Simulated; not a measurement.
# Ta$_{2}$N: a changed input and its effect

System: Ta$_{2}$N (slab, 6 atoms in the cell).
Method of the first run: DFT PBE+D3(BJ), scalar-relativistic, plane waves, PAW, PAW set soft_1, no spin polarisation.

Text and figures count atoms from 1; the logs count them from 0 in places.

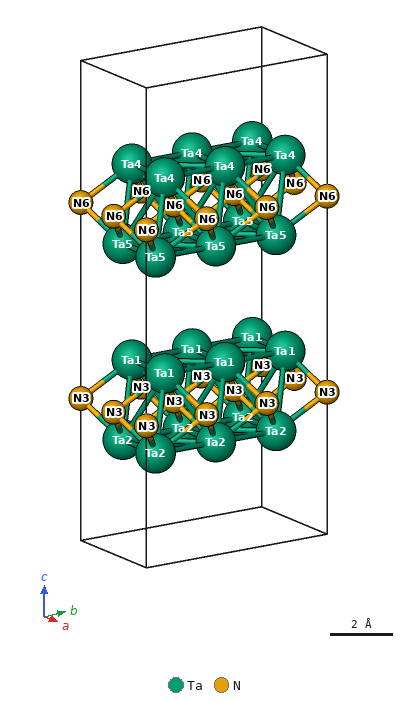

Fig. 1: The input geometry (ball-and-stick view of the 2 × 3 repeat of the cell, with the vacuum cut short, seen slightly off an axis; atoms are numbered from 1 in the order of the input). An atom can appear more than once, as a periodic image.

The input, the first run:
```yaml
crystal:
  lattice:
    - [3.0708588097, 0.0, 0.0]
    - [-1.5354294049, 2.6594417407, 0.0]
    - [0.0, 0.0, 22.2140388663]
  atoms:
    - { symbol: Ta, position: [0.3333333333, 0.6666666667, 0.308679546] }
    - { symbol: Ta, position: [0.6666666667, 0.3333333333, 0.2025745983] }
    - { symbol: "N", position: [0.0, 0.0, 0.2556270722] }
    - { symbol: Ta, position: [0.3333333333, 1.6666666667, 0.5993524611] }
    - { symbol: Ta, position: [0.6666666667, 1.3333333333, 0.4932475134] }
    - { symbol: "N", position: [0.0, 1.0, 0.5462999873] }
basis:
  ecutwfc: 420
kpoints:
  mp_grid: { grid: [12, 12, 1] }
hamiltonian:
  xc: pbe
  pseudopotentials: { kind: paw, paw: { folder: soft_1 } }
  dispersion: d3bj
scf:
  occupations: { method: gaussian, width: 0.1 }
output:
  forces: true
  eigenvalues: true
efield:
  axis: 3
  dipole_correction: true
  ramp_width: 0.04
```

Launched with:
```bash
dft run input.yaml --threads 1 --pin off --max-ram 3072MiB --backend cpu --events-out ev --progress --plain --runs-dir out
```

Hardware: 1 thread of Arm Neoverse V2, 24 GiB of memory available, shared host.

Output, shortened to warnings, some set-up lines, iterations and results (the first run):
```
Basis set: ecut = 420 eV, 3543 PW (Γ), exchange–correlation on 48×48×300 points (8 copies of the dense FFT grid, shifted against one another)
Symmetry: 6 space group operations
k-points: 19 of 144 (time reversal used)
Initial density: superposition of atomic densities (neutral atoms: chi_scale 0, normalization atom)
[...]
SCF iter   1: F=—  HF=-40506.939130 eV  |F-HF|=—  |Δ(HF+E_count)|=         —  Δρ=8.27e-2  dr2=2.40e1  ethr=3.10e-3  p=-0.000 e·Å  D=-1.77e-8 V/Å  ΔV_dip=0.00 eV  …
SCF iter   2: F=—  HF=-40502.278227 eV  |F-HF|=—  |Δ(HF+E_count)|=    4.66e0  Δρ=2.70e-2  dr2=1.32e0  ethr=3.10e-3  p=-0.000 e·Å  D=-2.76e-4 V/Å  ΔV_dip=0.01 eV  …
SCF iter   3: F=—  HF=-40502.254484 eV  |F-HF|=—  |Δ(HF+E_count)|=   2.37e-2  Δρ=1.24e-2  dr2=3.96e-1  ethr=2.13e-3  p=-0.001 e·Å  D=-5.84e-4 V/Å  ΔV_dip=0.01 eV  …
SCF iter   4: F=—  HF=-40502.139026 eV  |F-HF|=—  |Δ(HF+E_count)|=   1.15e-1  Δρ=2.49e-3  dr2=1.37e-2  ethr=6.38e-4  p=0.000 e·Å  D=7.48e-5 V/Å  ΔV_dip=-0.00 eV  …
SCF iter   5: F=—  HF=-40502.137955 eV  |F-HF|=—  |Δ(HF+E_count)|=   1.07e-3  Δρ=4.20e-4  dr2=3.15e-4  ethr=2.21e-5  p=-0.000 e·Å  D=-3.59e-5 V/Å  ΔV_dip=0.00 eV  …
SCF iter   6: F=—  HF=-40502.138219 eV  |F-HF|=—  |Δ(HF+E_count)|=   2.64e-4  Δρ=9.32e-5  dr2=2.72e-5  ethr=5.08e-7  p=0.000 e·Å  D=1.41e-6 V/Å  ΔV_dip=-0.00 eV  …
SCF iter   7: F=—  HF=-40502.138290 eV  |F-HF|=—  |Δ(HF+E_count)|=   7.11e-5  Δρ=2.08e-5  dr2=1.56e-6  ethr=4.39e-8  p=-0.000 e·Å  D=-2.39e-5 V/Å  ΔV_dip=0.00 eV  …
SCF iter   8: F=—  HF=-40502.138291 eV  |F-HF|=—  |Δ(HF+E_count)|=   3.00e-7  Δρ=7.73e-6  dr2=3.93e-7  ethr=1.61e-10  p=0.000 e·Å  D=7.55e-6 V/Å  ΔV_dip=-0.00 eV  …
SCF iter   9: F=-40502.138291 eV  HF=-40502.138291 eV  |F-HF|=4.46e-9  |Δ(HF+E_count)|=   2.13e-8  Δρ=2.54e-6  dr2=1.48e-8  ethr=1.61e-10  p=-0.000 e·Å  D=-1.07e-6 V/Å  …
SCF 1 converged in 9 iterations: F = -40502.138291 eV  dr2 = 1.48e-8
SCF converged after 9 iterations
Free energy (F): -40502.138291 eV
Harris-Foulkes:  -40502.138291 eV  (|F-HF|=4.46e-9)
Internal energy: -40502.116542 eV  (E = F + TS)
E sigma→0 (E₀):  -40502.127416 eV
Entropy (-TS):   -0.021749 eV (-3.625 meV/atom)
Fermi energy:    6.176705 eV
Dipole field:    D = 0.000009 V/Å  (p = 0.000009 e·Å, saw-weighted, corrected)
Work function:   Φ+ = 4.8255 eV   Φ− = 4.8258 eV
Levels:          The Fermi level and band energies are counted from a zero that moves with the ramp; work functions are not
--- Per-component energies (eV) ---
  E_band       = -1186.343136
  E_kinetic    = 1827.964275
  E_local      = -38838.755656  (includes V_loc(G=0)·N_el)
  E_nonlocal   = 26.013088
  E_hartree    = 18666.057691
  E_xc         = -1400.484210
  E_vxc        = -1080.863616  (∫ρ·V_xc dr)
  E_paw        = -33474.872627  (= ΣΔE_a)
  E_vpaw       = -452.806940  (= ΣTr[D̂ρ^β])
  E_aug_tail   = 0.002054  (compensation charges beyond the density's cutoff)
  E_efield     = 0.000000  (sawtooth field / dipole correction)
  E_vefield    = 0.000000  (∫n·V_field dr)
  E_ewald      = 12693.999368
  E_disp       = -2.040524  (pairwise vdW)
  E_smearing   = -0.021749  (= −TS)
  E_closure    = 0.000000  (closes the sum)
  Σ components = -40502.138291   (vs F -40502.138291, Δ=0.00e0)
--- Forces (eV/Å), atoms counted from 1 ---
  atom   1  Ta     0.00000000     0.00000000     1.09180861
  atom   2  Ta     0.00000000    -0.00000000    -0.07845371
  atom   3  N      0.00000000     0.00000000     0.03854932
  atom   4  Ta     0.00000000     0.00000000     0.07845172
  atom   5  Ta    -0.00000000    -0.00000000    -1.09179727
  atom   6  N     -0.00000000    -0.00000000    -0.03857482
  max |Σ_I F_I| component: 1.61e-5 eV/Å
```

For the second run the input was changed thus:
```diff
-    - { symbol: Ta, position: [0.3333333333, 1.6666666667, 0.5993524611] }
-    - { symbol: Ta, position: [0.6666666667, 1.3333333333, 0.4932475134] }
-    - { symbol: "N", position: [0.0, 1.0, 0.5462999873] }
+    - { symbol: Ta, position: [0.0, 1.3333333333, 0.5993524611] }
+    - { symbol: Ta, position: [0.3333333333, 1.0, 0.4932475134] }
+    - { symbol: "N", position: [-0.3333333333, 0.6666666667, 0.5462999873] }
```

Predict how the results change.

With the same functional and potentials, the second run lies 12.3 meV per atom higher. The largest force goes from 1.092 to 0.923 eV/Å. The number of SCF iterations is the same. The irreducible k-points go from 19 to 74. On the same kind of shared host the second run took about 3.6 times as long.

Output, shortened to warnings, some set-up lines, iterations and results (the second run):
```
Basis set: ecut = 420 eV, 3543 PW (Γ), exchange–correlation on 48×48×300 points (8 copies of the dense FFT grid, shifted against one another)
Symmetry: 1 space group operations
k-points: 74 of 144 (time reversal used)
Initial density: superposition of atomic densities (neutral atoms: chi_scale 0, normalization atom)
[...]
SCF iter   1: F=—  HF=-40506.906956 eV  |F-HF|=—  |Δ(HF+E_count)|=         —  Δρ=8.29e-2  dr2=2.42e1  ethr=3.10e-3  p=-0.000 e·Å  D=-1.77e-8 V/Å  ΔV_dip=0.00 eV  …
SCF iter   2: F=—  HF=-40502.209564 eV  |F-HF|=—  |Δ(HF+E_count)|=    4.70e0  Δρ=2.71e-2  dr2=1.35e0  ethr=3.10e-3  p=-0.000 e·Å  D=-2.73e-4 V/Å  ΔV_dip=0.01 eV  …
SCF iter   3: F=—  HF=-40502.177692 eV  |F-HF|=—  |Δ(HF+E_count)|=   3.19e-2  Δρ=1.23e-2  dr2=3.80e-1  ethr=2.18e-3  p=-0.001 e·Å  D=-5.78e-4 V/Å  ΔV_dip=0.01 eV  …
SCF iter   4: F=—  HF=-40502.065294 eV  |F-HF|=—  |Δ(HF+E_count)|=   1.12e-1  Δρ=2.52e-3  dr2=1.45e-2  ethr=6.14e-4  p=0.000 e·Å  D=7.92e-5 V/Å  ΔV_dip=-0.00 eV  …
SCF iter   5: F=—  HF=-40502.063942 eV  |F-HF|=—  |Δ(HF+E_count)|=   1.35e-3  Δρ=4.36e-4  dr2=3.02e-4  ethr=2.34e-5  p=-0.000 e·Å  D=-4.29e-5 V/Å  ΔV_dip=0.00 eV  …
SCF iter   6: F=—  HF=-40502.064215 eV  |F-HF|=—  |Δ(HF+E_count)|=   2.72e-4  Δρ=9.36e-5  dr2=2.33e-5  ethr=4.87e-7  p=-0.000 e·Å  D=-1.21e-6 V/Å  ΔV_dip=0.00 eV  …
SCF iter   7: F=—  HF=-40502.064277 eV  |F-HF|=—  |Δ(HF+E_count)|=   6.22e-5  Δρ=2.16e-5  dr2=1.20e-6  ethr=3.75e-8  p=-0.000 e·Å  D=-2.32e-5 V/Å  ΔV_dip=0.00 eV  …
SCF iter   8: F=—  HF=-40502.064277 eV  |F-HF|=—  |Δ(HF+E_count)|=   2.35e-7  Δρ=7.02e-6  dr2=2.28e-7  ethr=1.61e-10  p=0.000 e·Å  D=4.91e-6 V/Å  ΔV_dip=-0.00 eV  …
SCF iter   9: F=-40502.064277 eV  HF=-40502.064277 eV  |F-HF|=9.07e-9  |Δ(HF+E_count)|=   4.32e-8  Δρ=2.51e-6  dr2=1.80e-8  ethr=1.61e-10  p=-0.000 e·Å  D=-2.24e-6 V/Å  …
SCF 1 converged in 9 iterations: F = -40502.064277 eV  dr2 = 1.80e-8
SCF converged after 9 iterations
Free energy (F): -40502.064277 eV
Harris-Foulkes:  -40502.064277 eV  (|F-HF|=9.07e-9)
Internal energy: -40502.043202 eV  (E = F + TS)
E sigma→0 (E₀):  -40502.053740 eV
Entropy (-TS):   -0.021075 eV (-3.513 meV/atom)
Fermi energy:    6.189520 eV
Dipole field:    D = -0.000003 V/Å  (p = -0.000003 e·Å, saw-weighted, corrected)
Work function:   Φ+ = 4.8181 eV   Φ− = 4.8181 eV
Levels:          The Fermi level and band energies are counted from a zero that moves with the ramp; work functions are not
--- Per-component energies (eV) ---
  E_band       = -1185.745726
  E_kinetic    = 1828.220555
  E_local      = -38839.744674  (includes V_loc(G=0)·N_el)
  E_nonlocal   = 26.026500
  E_hartree    = 18666.738840
  E_xc         = -1400.523188
  E_vxc        = -1080.915113  (∫ρ·V_xc dr)
  E_paw        = -33474.873977  (= ΣΔE_a)
  E_vpaw       = -452.802970  (= ΣTr[D̂ρ^β])
  E_aug_tail   = 0.002054  (compensation charges beyond the density's cutoff)
  E_efield     = 0.000000  (sawtooth field / dipole correction)
  E_vefield    = 0.000000  (∫n·V_field dr)
  E_ewald      = 12694.151437
  E_disp       = -2.040749  (pairwise vdW)
  E_smearing   = -0.021075  (= −TS)
  E_closure    = -0.000000  (closes the sum)
  Σ components = -40502.064277   (vs F -40502.064277, Δ=0.00e0)
--- Forces (eV/Å), atoms counted from 1 ---
  atom   1  Ta     0.03608188    -0.08485869     0.91829135
  atom   2  Ta     0.00266105     0.01283300    -0.06997711
  atom   3  N     -0.02548934    -0.04021226     0.05511599
  atom   4  Ta    -0.00266129    -0.01283356     0.06989871
  atom   5  Ta    -0.03608127     0.08485877    -0.91821868
  atom   6  N      0.02548968     0.04021197    -0.05510830
  max |Σ_I F_I| component: 1.97e-6 eV/Å
```

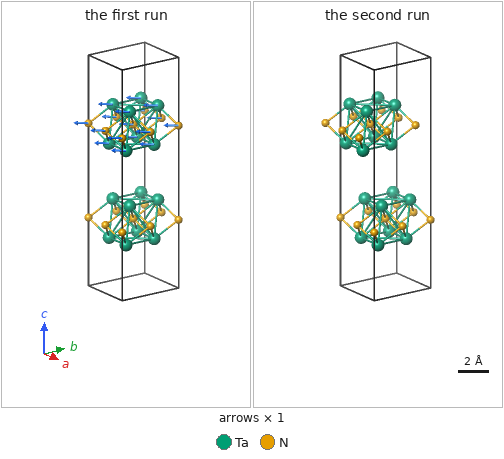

Fig. 2: The two input geometries at one scale (ball-and-stick view of the 2 × 2 repeat of the cell, with the vacuum cut short, seen slightly off an axis). The blue arrows on the first give the shifts of the atoms relative to the cell, at true length. The largest moves, 1.02 Å, are those of Ta and N atoms. Largest moves by element: Ta 1.02 Å, N 1.02 Å. The lattice vectors keep their values.

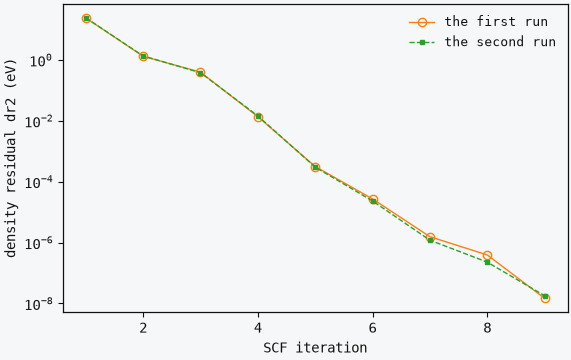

Fig. 3: Convergence of the two runs: density residual dr2 against the SCF iteration. The first run takes 9 iterations in all, and the second run takes 9.

The two runs side by side:

```tsv
quantity	the first run	the second run
outcome	converged	converged
free energy per atom (eV)	−6750.3564	−6750.3440
energy per atom, smearing taken to zero (eV)	−6750.3546	−6750.3423
gap on the mesh (eV)	0.00	0.00
work function (eV)	4.83	4.82
largest force (eV/Å)	1.092	0.923
SCF iterations	9	9
irreducible k-points	19	74
plane waves at Γ	3543	3543
wall time (shared host)	12 s	45 s
```

For both runs: Spin–orbit coupling is left out, which matters for Ta.
